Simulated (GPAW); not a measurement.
## Run report: CH₄Ga, property calculation

CH₄Ga, multiplicity 2, SMILES [CH3][GaH], computed with PBE/real-space grid, UKS, scalar-relativistic datasets (GPAW 26.7.0).

The geometry comes from this level: PBE0-D4/def2-TZVP.

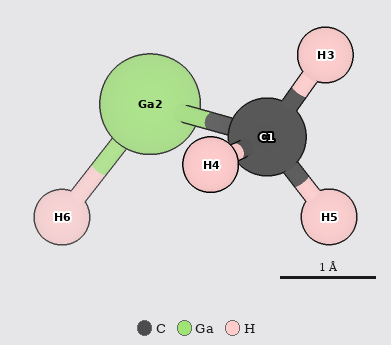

Figure 1. The input geometry (ball-and-stick view, seen at a tilt; atoms are numbered from 1 in the order of the input). Sticks mark near contacts. Bond lengths as drawn: C–Ga 1.99 Å, C–H 1.09 Å and Ga–H 1.60 Å.

Input file (sp.py):
```python
import numpy as np
from ase.io import read
from ase.units import Debye
from gpaw import GPAW

atoms = read('molecule.xyz')
atoms.center(vacuum=4.5)
atoms.set_initial_magnetic_moments([0.5, 0.5, 0.0, 0.0, 0.0, 0.0])

calc = GPAW(mode='fd',
            xc='PBE',
            maxiter=150,
            occupations={'name': 'fermi-dirac', 'width': 0.0, 'fixmagmom': True},
            h=0.18,
            symmetry='off',
            txt='-')
atoms.calc = calc

energy = atoms.get_potential_energy()
print(f'Energy                  {energy:.5f} eV')
forces = atoms.get_forces()
print('Forces (eV/Ang)')
for symbol, f in zip(atoms.symbols, forces):
    print(f'{symbol:2} {f[0]:9.4f} {f[1]:9.4f} {f[2]:9.4f}')
dipole = atoms.get_dipole_moment() / Debye
print(f'Dipole = {np.linalg.norm(dipole):.3f} D')
print('Moments:', atoms.get_magnetic_moments().round(3))
```

File molecule.xyz:
```
6

C     -0.029300    -0.418300    -0.518000
Ga     0.685700     0.372600     1.162100
H      0.574700    -1.243100    -0.892900
H     -1.046400    -0.775600    -0.328700
H     -0.085700     0.364700    -1.280300
H     -0.056900     1.635600     1.811600
```

Run as:
```bash
python sp.py
```

Output:
```
__  _  _
 | _ |_)|_||  |
 |__||  | ||/\| - 26.7.0

units:  Angstrom and eV
cores:  1
OpenMP: False

Versions:
  Python: 3.12.14
  ASE:    3.29.0
  Numpy:  2.5.5
  Scipy:  1.18.1
  Libxc:  7.0.0

        _gpaw.cpython-312-aarch64-linux-gnu.so

Input parameters:
  mode=FD(),
  h=0.18,
  maxiter=150,
  occupations=Occupations(name='fermi-dirac', width=0.0, fixmagmom=True),
  symmetry=Symmetry(point_group=False, time_reversal=False),
  xc=XC(name='PBE')

Diagonalizing LCAO Hamiltonian
Converting LCAO to fd mode
        .-------------------------.
       /|                         |
      / |                         |
     /  |                         |
    /   |                         |
   /    |                         |
  /     |                         |
 *      |                         |
 |      |          H              |
 |      |                         |
 |      |           Ga            |
 |      |                         |
 |      |      H  C               |
 |      |         H               |
 |      |                         |
 |      .-------------------------.
 |     /                         /
 |    /                         /
 |   /                         /
 |  /                         /
 | /                         /
 |/                         /
 *-------------------------*

Atoms  # Å, Bohr magnetons
|   | symbol |        x |        y |        z |    initial magnetic moments |
|---|--------|----------|----------|----------|-----------------------------|
| 0 |      C | 5.517100 | 5.324800 | 5.262300 | ( 0.0000,  0.0000,  0.5000) |
| 1 |     Ga | 6.232100 | 6.115700 | 6.942400 | ( 0.0000,  0.0000,  0.5000) |
| 2 |      H | 6.121100 | 4.500000 | 4.887400 | ( 0.0000,  0.0000,  0.0000) |
| 3 |      H | 4.500000 | 4.967500 | 5.451600 | ( 0.0000,  0.0000,  0.0000) |
| 4 |      H | 5.460700 | 6.107800 | 4.500000 | ( 0.0000,  0.0000,  0.0000) |
| 5 |      H | 5.489500 | 7.378700 | 7.591900 | ( 0.0000,  0.0000,  0.0000) |

Unit cell  # Å
| periodic |         x |         y |         z |   lengths |    angles |
|----------|-----------|-----------|-----------|-----------|-----------|
|       no | 10.732100 |  0.000000 |  0.000000 | 10.732100 | 90.000000 |
|       no |  0.000000 | 11.878700 |  0.000000 | 11.878700 | 90.000000 |
|       no |  0.000000 |  0.000000 | 12.091900 | 12.091900 | 90.000000 |

Number of symmetries: 1
Symmetry operations  # r_c * U_cc + t_c -> r_c
|   | kind |            matrix            |
|---|------|------------------------------|
| 0 |  E   |  1, 0, 0,  0, 1, 0,  0, 0, 1 |

BZ-sampling:
  Number of BZ points: 1
  Number of IBZ points: 1

  Monkhorst-Pack size: [1, 1, 1]
  Monkhorst-Pack shift: [0, 0, 0]

K-points  # in reciprocal-cell coordinates
|   |                                coordinates |     weight |
|---|--------------------------------------------|------------|
| 0 | (  0.00000000,   0.00000000,   0.00000000) | 1.00000000 |

Uniform wave function grid shape: (np.int64(59), np.int64(63), np.int64(67))
Spin-components: 2 (collinear spins)
Bands:           12
Projectors:      22
Spin-degeneracy: 1
Datatype:        float64

  Storage: CPU
  Wave functions: 47_815_488 bytes (47_815_488 per core)

Parallelization:
  kpt:    1
  domain: 1
  band:   1

Density:
  Valence electrons: 11.0
  Components: 2
  Grid points: [60 64 68]
  Charge: 0.0  # |e|

Potential:
  Grid points: [60 64 68]

species:
  C:
    name:    Carbon
    Z:       6.0
    valence: 4
    core:    2
    charge:  0.0  # [|e|]
    file:    C.PBE.gz
    compensation charges:
      type: gauss
      rc: 0.20  # [Å]
      lmax: 2
    cutoffs:
      filter: 1.14  # [Å]
      core: 1.14  # [Å]
    projectors
    | kind |    occ | energy [eV] | rcut [Å] |
    |------|--------|-------------|----------|
    |   2s |  2.000 |     -13.751 |    0.635 |
    |   2p |  2.000 |      -5.284 |    0.635 |
    |    s |        |      13.461 |    0.635 |
    |    p |        |      21.927 |    0.635 |
    |    d |        |       0.000 |    0.635 |

    Using partial waves for C as LCAO basis

  Ga:
    name:    Gallium
    Z:       31.0
    valence: 3
    core:    28
    charge:  0.0  # [|e|]
    file:    Ga.PBE.gz
    compensation charges:
      type: gauss
      rc: 0.37  # [Å]
      lmax: 2
    cutoffs:
      filter: 2.06  # [Å]
      core: 4.17  # [Å]
    projectors
    | kind |    occ | energy [eV] | rcut [Å] |
    |------|--------|-------------|----------|
    |   4s |  2.000 |      -8.945 |    1.164 |
    |   4p |  1.000 |      -2.580 |    1.164 |
    |    s |        |      18.266 |    1.164 |
    |    p |        |      24.631 |    1.164 |
    |    d |        |       0.000 |    1.164 |

    Using partial waves for Ga as LCAO basis

  H:
    name:    Hydrogen
    Z:       1.0
    valence: 1
    core:    0
    charge:  0.0  # [|e|]
    file:    H.PBE.gz
    compensation charges:
      type: gauss
      rc: 0.15  # [Å]
      lmax: 2
    cutoffs:
      filter: 0.85  # [Å]
      core: 0.53  # [Å]
    projectors
    | kind |    occ | energy [eV] | rcut [Å] |
    |------|--------|-------------|----------|
    |   1s |  1.000 |      -6.494 |    0.476 |
    |    s |        |      20.717 |    0.476 |
    |    p |        |       0.000 |    0.476 |

    Using partial waves for H as LCAO basis

Reference energy: -53962.260293  # eV

eigensolver:
  PPCG
  Converge bands: occupied
  niter=2

density mixing:
  MSR1-Mixer
  Pratt-step length: 0.05
  Maximum mixing coefficient: 0.75
  Old densities: 10
  SVD Regularization: 0.005
  Good broyden scale: 1.0
  Trust region scale: 1.0
  Backstep threshold: 4.0
  History deletion threshold: 6.0
  Fourier metric: weight=20.0, sigma=0.015

occupation numbers:
  Fixed magnetic moment: 1.000
  # Zero width

FastPoissonSolver using
    Stencil: 6*3+1=19 point O(h^6) finite-difference Laplacian
    FFT axes: []
    FST axes: [np.int64(0), np.int64(1), np.int64(2)]

xc functional:
  name: PBE with 2 nearest neighbor stencil
interpolation: tri-quintic # 5. degree polynomial

Initialization done in: 2.080 s

convergence criteria:
- Maximum [total energy] change in last 3 cyles: 0.0005 eV / valence electron
- Maximum integral of absolute [dens]ity change: 0.0001 electrons / valence electron
- Maximum integral of absolute [eigenst]ate change: 4e-08 eV^2 / valence electron
maximum number of iterations: 150

SCF iterations
|iter     |     time |      energy | eigst |  dens |  magmom |
|---------|----------|-------------|-------|-------|---------|
|iter:   1| 00:00:03 |  -27.279518 | +1.21 |       |  +0.9780|
|iter:   2| 00:00:05 |  -26.581473 | -0.03 | -0.37 |  +0.9791|
|iter:   3| 00:00:07 |  -23.933539 | +0.45 | -0.41 |  +0.9927|
|iter:   4| 00:00:09 |  -23.913962 | -0.17 | -0.99 |  +0.9964|
|iter:   5| 00:00:11 |  -23.915431 | -1.11 | -1.29 |  +0.9992|
|iter:   6| 00:00:13 |  -23.916873c| -1.99 | -1.89 |  +0.9997|
|iter:   7| 00:00:14 |  -23.917344c| -2.67 | -2.16 |  +1.0000|
|iter:   8| 00:00:16 |  -23.917369c| -3.29 | -2.88 |  +1.0000|
|iter:   9| 00:00:19 |  -23.917384c| -3.94 | -3.14 |  +1.0000|
|iter:  10| 00:00:21 |  -23.917386c| -4.52 | -3.63 |  +1.0000|
|iter:  11| 00:00:23 |  -23.917387c| -5.15 | -3.99 |  +1.0000|
|iter:  12| 00:00:25 |  -23.917387c| -5.58 | -4.42c|  +1.0000|
|iter:  13| 00:00:27 |  -23.917387c| -6.44 | -4.70c|  +1.0000|
|iter:  14| 00:00:29 |  -23.917387c| -6.66 | -4.97c|  +1.0000|
|iter:  15| 00:00:31 |  -23.917387c| -7.49c| -5.39c|  +1.0000|

Converged in 15 steps
SCF loop duration: 28.937 s (1.929 s/step)
Energy contributions relative to reference atoms: (reference = -53962.260293)

Energy contributions:
  Kinetic:          31.929232
  Coulomb:         -32.997265
  Zero:              0.082126
  External:          0.000000
  Xc:              -22.931480
  Entropy:           0.000000
  Spinorbit:         0.000000
  ----------------------------
  Free energy:     -23.917387
  Extrapolated:    -23.917387

dipole moment: (-0.031171, -0.086375, -0.139531)  # |e|*Ang

Total magnetic moment: (0.000000, 0.000000, 1.000000)

Local magnetic moments
|        x |        y |         z |
|----------|----------|-----------|
| 0.000000 | 0.000000 |  0.048511 |  # C    0
| 0.000000 | 0.000000 |  0.238178 |  # Ga   1
| 0.000000 | 0.000000 | -0.000182 |  # H    2
| 0.000000 | 0.000000 |  0.002057 |  # H    3
| 0.000000 | 0.000000 |  0.002721 |  # H    4
| 0.000000 | 0.000000 |  0.039625 |  # H    5

Fermi levels: -2.710, -3.651
Eigenvalues  # (at kpt = [0.000, 0.000, 0.000])
| band index |      eig [eV] | occ [0-1] |      eig [eV] | occ [0-1] |
|------------|---------------|-----------|---------------|-----------|
|          0 |       -16.945 |     1.000 |       -16.820 |     1.000 |
|          1 |       -10.487 |     1.000 |       -10.119 |     1.000 |
|          2 |        -9.780 |     1.000 |        -9.724 |     1.000 |
|          3 |        -9.749 |     1.000 |        -9.633 |     1.000 |
|          4 |        -7.065 |     1.000 |        -6.715 |     1.000 |
|          5 |        -4.241 |     1.000 |        -3.060 |     0.000 |
|          6 |        -2.359 |     0.000 |        -1.936 |     0.000 |
|          7 |        -0.418 |     0.000 |        -0.271 |     0.000 |
|          8 |         0.286 |     0.000 |         0.613 |     0.000 |
|          9 |         0.805 |     0.000 |         0.960 |     0.000 |
|         10 |         0.871 |     0.000 |         1.034 |     0.000 |
|         11 |         1.232 |     0.000 |         1.633 |     0.000 |

Gap: 0.701 eV
Transition (v -> c):
  (s=1, k=0, n=5, [0.00, 0.00, 0.00]) -> (s=0, k=0, n=6, [0.00, 0.00, 0.00])
No difference between direct/indirect transitions
vacuum-level: 0.000  # V
Energy                  -23.91739 eV

Forces  # eV/Ang
|        x |        y |        z |
|----------|----------|----------|
| -0.11889 | -0.15128 | -0.29975 |  # C    0
|  0.35107 | -0.17351 |  0.20181 |  # Ga   1
|  0.12521 | -0.14819 | -0.04608 |  # H    2
| -0.17488 | -0.05617 |  0.07800 |  # H    3
|  0.00792 |  0.17079 | -0.12370 |  # H    4
| -0.19867 |  0.35153 |  0.19051 |  # H    5

Force computation time: 0.078  # s
Forces (eV/Ang)
C    -0.1189   -0.1513   -0.2997
Ga    0.3511   -0.1735    0.2018
H     0.1252   -0.1482   -0.0461
H    -0.1749   -0.0562    0.0780
H     0.0079    0.1708   -0.1237
H    -0.1987    0.3515    0.1905
Dipole = 0.802 D
Moments: [ 0.049  0.238 -0.     0.002  0.003  0.04 ]
```

Summary:

```csv
quantity,value
outcome,converged
energy relative to the program's reference atoms,−23.9174 eV
largest force,0.446 eV/Å
dipole moment,0.80 D
hardware,"1 thread of Arm Neoverse V2, 24 GiB of memory available, shared host"
wall time,32 s
peak memory,0.88 GiB
```
